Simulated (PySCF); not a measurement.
**C₄H₁₁PSi: density, localisation and related maps**

```xyz
17

C    -1.2576    1.4646    0.0134
C    -0.6281    0.1205   -0.3052
C    -1.4696   -1.1182    0.0357
P     0.0501   -2.0668    0.5841
C     0.5885   -0.2644    0.5603
Si    2.3208    0.1834   -0.0715
H    -2.1376    1.6315   -0.6052
H    -0.5453    2.2661   -0.1727
H    -1.5589    1.5073    1.0588
H    -0.3520    0.0950   -1.3646
H    -2.1190   -0.9393    0.8955
H    -2.0595   -1.5562   -0.7684
H     0.4835   -2.3299   -0.7305
H     0.4438    0.1143    1.5787
H     2.4271    1.6440   -0.1199
H     3.3302   -0.3774    0.8239
H     2.4766   -0.3623   -1.4225
```

Geometry: GFN2-xTB.

Computed with PySCF 2.14.0, PBE0/pcSseg-1, SCF density, gas phase, non-relativistic.

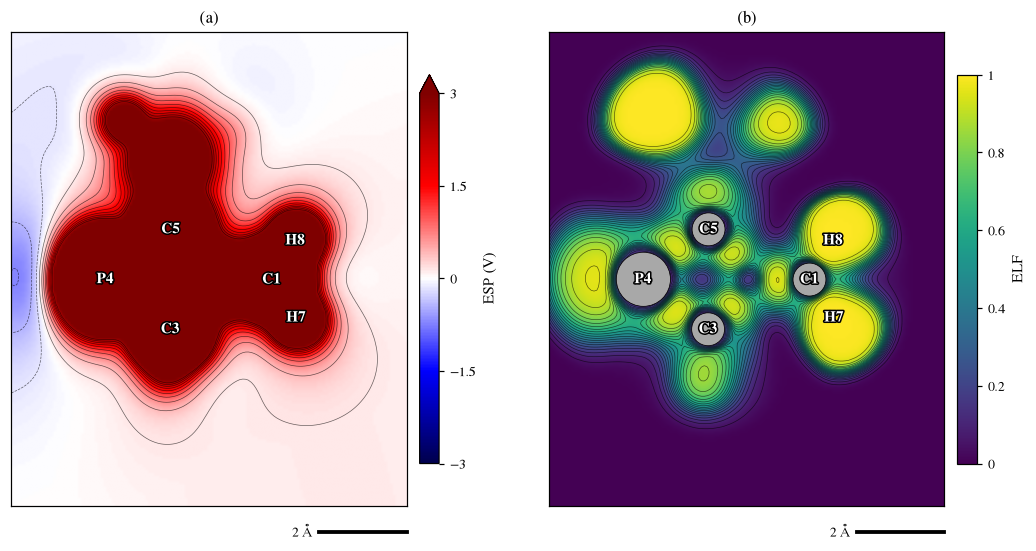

Figure 1. (a) molecular electrostatic potential; (b) ELF on the plane of atoms C3, P4 and C5. Grey discs cover the atomic cores in the ELF map.

### What do the fields say about this system?

The plane passes through C, P and H nuclei.
C–P (1.87 Å): the ELF peaks at about 0.95 between the atoms, as expected for localised, covalent bonding.
C–H (1.09 Å): the ELF climbs to about 1 towards the hydrogen, as it does in any bond to H: a covalent bond by its length.
The ELF also peaks beside P4, away from the bonds: lone-pair regions.
In this plane, outside the dense part of the molecule, the potential is most negative (−0.7 V) near P4.

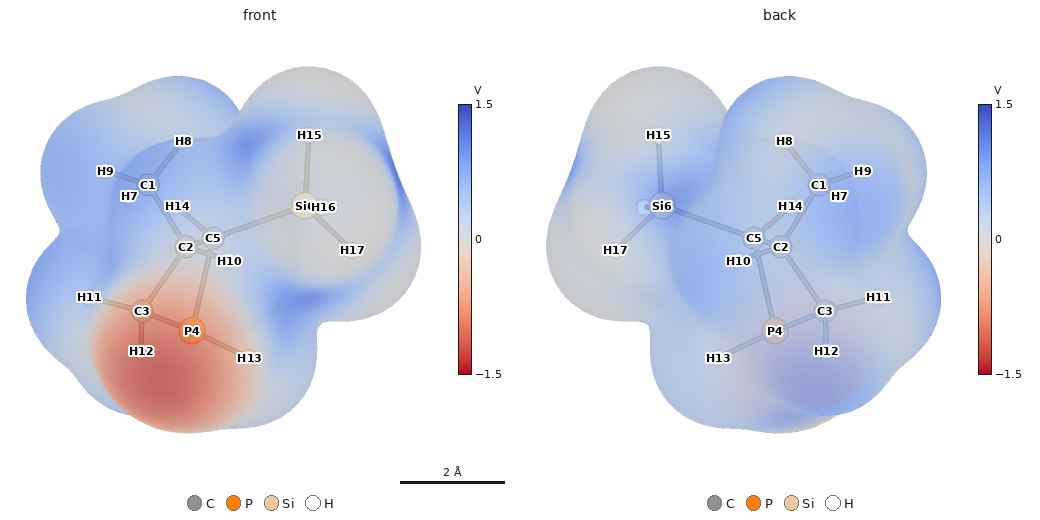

Figure 2. The molecular electrostatic potential painted on the density surface at 0.002 e/bohr³, seen from the front and from behind; red is negative and blue positive.

### Describe the electrostatic potential map.

The most negative region (about −1.1 V) lies over P4, the most positive (about +1.0 V) over Si6.

Cost: the PBE0/pcSseg-1 NMR shielding run behind this (17 atoms in its input) needed 86 s on one thread (processor not recorded).
